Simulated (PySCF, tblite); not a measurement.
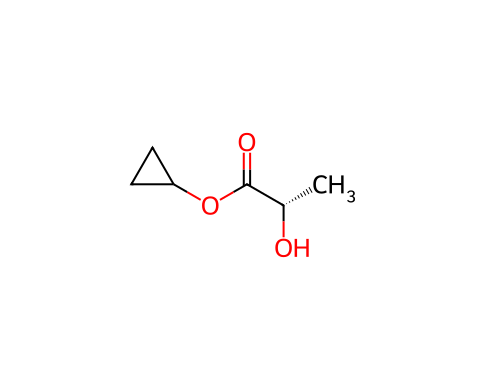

A structural formula.

Question: Give its SMILES.

Answer: C[C@H](O)C(=O)OC1CC1

Question: What is the molecular formula?

Answer: C6H10O3.

Question: An optimisation with GFN2-xTB gave a structure of which point group?

Answer: C1.

The parts below concern this one geometry. Atoms keep their numbers from picture to picture. The geometry was computed by an optimisation with GFN2-xTB. A GFN2-xTB frequency run at this geometry shows a minimum.

Electronic properties

A GFN2-xTB frequency run at this geometry shows a minimum. Method: PBE0/pcSseg-1, gas phase (PySCF 2.14.0).

Predict the main results.

- dipole moment: 3.09 D
- HOMO energy (Kohn–Sham orbital): −7.82 eV
- LUMO energy (Kohn–Sham orbital): 0.09 eV
- HOMO–LUMO gap: 7.91 eV

NMR shielding

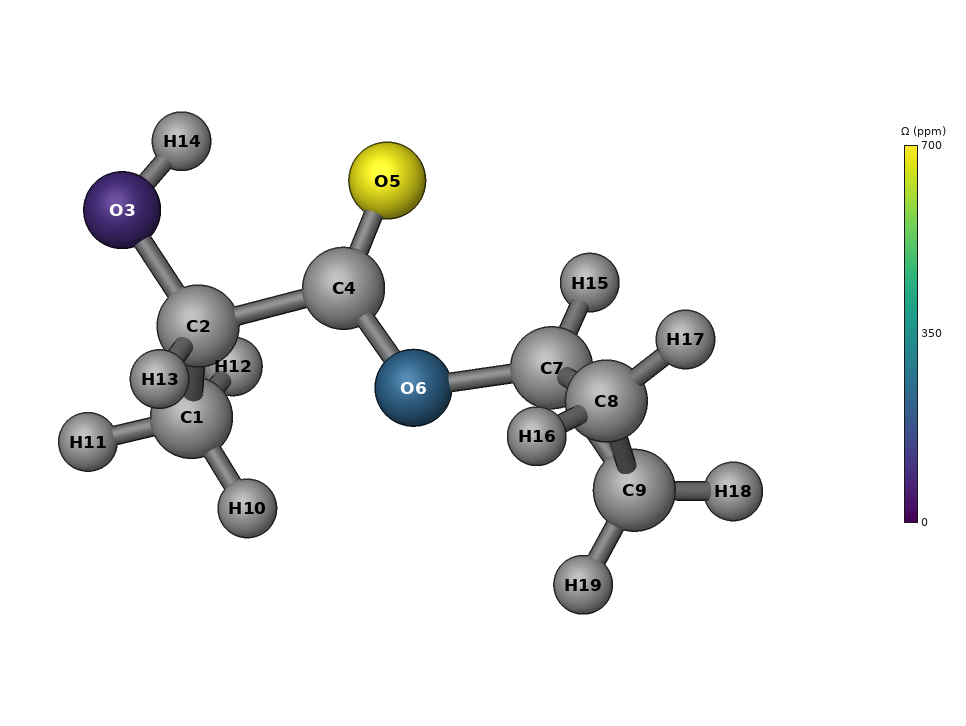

The O atoms are coloured by the span of their shielding tensor. A GFN2-xTB frequency run at this geometry shows a minimum. Level of theory: GIAO PBE0/pcSseg-1 NMR shielding, non-relativistic, gas phase (PySCF 2.14.0). Principal shieldings σ11 ≤ σ22 ≤ σ33, span Ω = σ33 − σ11, skew κ = 3(σiso − σ22)/Ω.

Question: Which O atom has the most anisotropic shielding?

Answer: O5, with a span of 679 ppm.

Give the shielding tensors of the O atoms.

```tsv
atom	σ11	σ22	σ33	σiso	Ω	κ
O3	249.8	291.4	338.1	293.1	88.4	0.06
O5	−332.6	−193.8	346.5	−59.9	679.1	0.59
O6	−21.0	193.5	208.1	126.9	229.1	−0.87
```

Shieldings and span in ppm.

Ring current

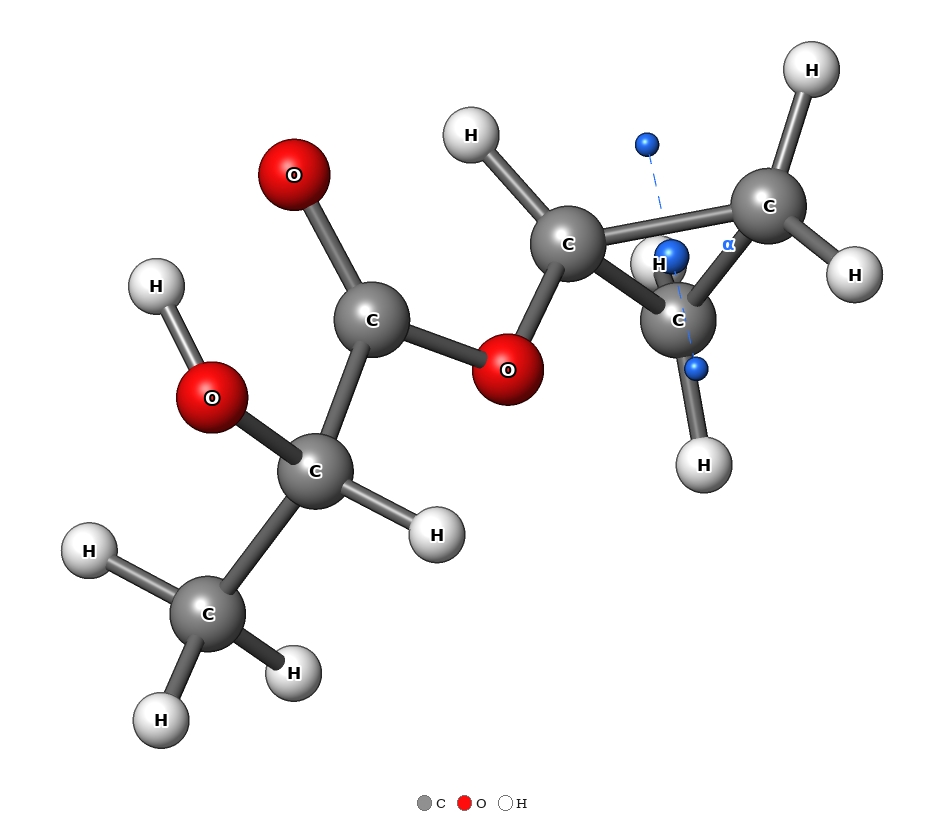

The small points mark where nucleus-independent chemical shifts (NICS) were computed: at the centre of each lettered ring and 1 Å above and below it. A GFN2-xTB frequency run at this geometry shows a minimum. Properties computed with GIAO PBE0/pcSseg-1 NMR shielding, non-relativistic, gas phase (PySCF 2.14.0).

Give NICS(0), NICS(1) and the out-of-plane component NICS(1)zz for each ring (means of the two sides).

| ring | members | NICS(0) | NICS(1) | NICS(1)zz |
| --- | --- | --- | --- | --- |
| α | C3 | −39.7 | −8.0 | −20.4 |

Values in ppm.

One of the runs behind this, the PBE0/pcSseg-1 NMR shielding run (19 atoms in its input), needed 1.9 min on one thread (processor not recorded).
